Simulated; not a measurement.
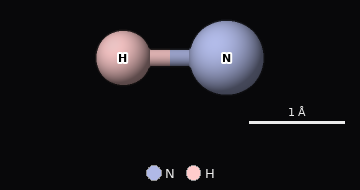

The structure as given in the input (ball-and-stick view, seen on its broad side). Bond lengths as drawn: H–N 1.09 Å.

# Run report: NH (charge +1), single-point calculation

System: NH (imidogen), charge +1, multiplicity 2.
Method: wB97M-V/def2-TZVPP, UKS.

The geometry was optimised with wB97X-V/def2-SVP.

**Input file**
```yaml
basis:
  gaussian:
    orbitals: def2-TZVPP
crystal:
  periodic: [false, false, false]
  atoms:
    - symbol: "N"
      position_ang: [0.000000, 0.000000, -0.025100]
    - symbol: H
      position_ang: [-0.000000, -0.000000, 1.061310]
total_charge: 1
magnetization:
  spin_polarized: true
  initial_magnetization: 1
hamiltonian:
  xc: {name: wB97M-V}
```

Machine: 1 thread of Arm Neoverse V1, 24 GiB of memory available, shared host.

Run as:
```bash
dft run in.yaml --threads 1 --pin off --max-ram 3480MiB --events-out events.jsonl --progress --plain --runs-dir runs
```

**The program's output**
```
Functional definition: wB97M-V
  name "wB97M-V"
  parameter omega = 0.3/bohr
  parameter cx = 0.15
  parameter cx01 = 1.007
  parameter cx10 = 0.259
  parameter css00 = 0.443
  parameter css04 = -1.437
  parameter css10 = -4.535
  parameter css20 = -3.390
  parameter css43 = 4.278
  parameter cos00 = 1.000
  parameter cos10 = 1.358
  parameter cos20 = 2.924
  parameter cos21 = -8.812
  parameter cos60 = -1.390
  parameter cos61 = 9.142
  parameter b = 6.0
  parameter c = 0.01
  gx(w, u) = 1 - cx + cx01*u + cx10*w
  gss(w, u) = css00 + css04*u^4 + css10*w + css20*w^2 + css43*w^4*u^3
  gos(w, u) = cos00 + cos10*w + (cos20 + cos21*u)*w^2 + (cos60 + cos61*u)*w^6
  exchange = spin_sum(e_x_unif_sr(omega)*gx(b97_w, b97_u_x)) + cx*exact_x_sr(omega) + exact_x_lr(omega)
  correlation = spin_sum(e_c_pw_mod_same_spin*gss(b97_w, b97_u_same))
      + integral(e_c_pw_mod_opposite_spin*gos(b97_w_opposite, b97_u_opposite)) + vv10(b, c)
214 factors; their error is unknown
51 factors; integrals over basis functions are off by at most 1.2e-4 eV
mean field evaluation 1: about -1488.4164 eV, gradient 1.5e1 eV
mean field evaluation 2: about -1489.0897 eV, gradient 6.1e0 eV
mean field evaluation 4: about -1489.2263 eV, gradient 8.3e-2 eV
mean field evaluation 8: about -1489.2190 eV, gradient 2.0e-3 eV
mean field evaluation 16: about -1489.2190 eV, gradient 4.6e-6 eV
mean field -1489.21903774 eV, -54.7277902079 hartree, gradient 4.7e-6 eV, S^2 0.752260; 1 other end points of the search recorded, 0 dependent functions left out
reference -1489.21905698 eV, -54.7277909150 hartree; 4, 3 occupied and 41, 42 virtual orbitals, 214 factors
Total energy: -1489.21905698 eV, -54.7277909150 hartree
```

**Summary**

```csv
quantity,value
outcome,converged
total energy,−54.727791 hartree
basis functions,45
⟨S²⟩,0.752
SCF solution under orbital rotations,stable
wall time,2.5 s
peak memory,0.1 GiB
```
